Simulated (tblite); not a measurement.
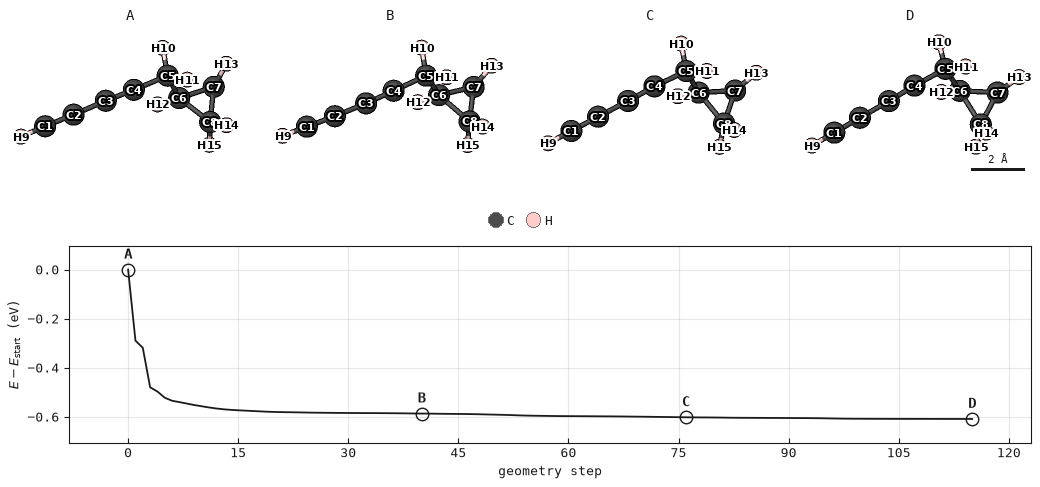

Frames of a relaxation of C8H7 (multiplicity 2), marked on the history of the run. Style: ball-and-stick. Shown at a tilt.

Theory: GFN2-xTB geometry optimisation, gas phase (tblite). 

What happens along the run?

Answer. The energy falls by 0.609 eV in 115 geometry steps. The atom that moves furthest after the best rigid fit is H14 (0.84 Å). By element the largest moves are H 0.84 Å, C 0.42 Å. Among the contacts that change: C7–H13 1.136 → 1.070 Å, C6–C7 1.521 → 1.458 Å, C2–C3 1.408 → 1.358 Å, C4–C5 1.489 → 1.443 Å. Among the angles between lasting bonds that change: C6–C7–H13 111.5° → 131.0°, C8–C7–H13 118.6° → 130.6°, C7–C8–H15 111.4° → 119.5°. Groups turn about C5–C6 by about 30°. Cost: 0.64 s on 1 thread of Arm Neoverse V1, with other jobs on the host. From step 0 to 40: H13 moves most (0.34 Å), energy −0.587 eV. From step 40 to 76: H atoms move most (0.37 Å), energy −0.015 eV. From step 76 to 115: H13 moves most (0.35 Å), energy −0.007 eV.

```
step  E − E(0), eV
   0        0.0000
   1       -0.2894
   2       -0.3185
   3       -0.4795
   4       -0.4970
   5       -0.5222
   6       -0.5345
   7       -0.5400
   8       -0.5458
   9       -0.5518
  10       -0.5567
  16       -0.5747
  21       -0.5807
  27       -0.5835
  32       -0.5846
  38       -0.5859
  43       -0.5877
  49       -0.5903
  54       -0.5947
  60       -0.5971
  65       -0.5980
  71       -0.5998
  76       -0.6018
  82       -0.6035
  87       -0.6043
  93       -0.6053
  98       -0.6075
 104       -0.6082
 109       -0.6084
 115       -0.6085
```
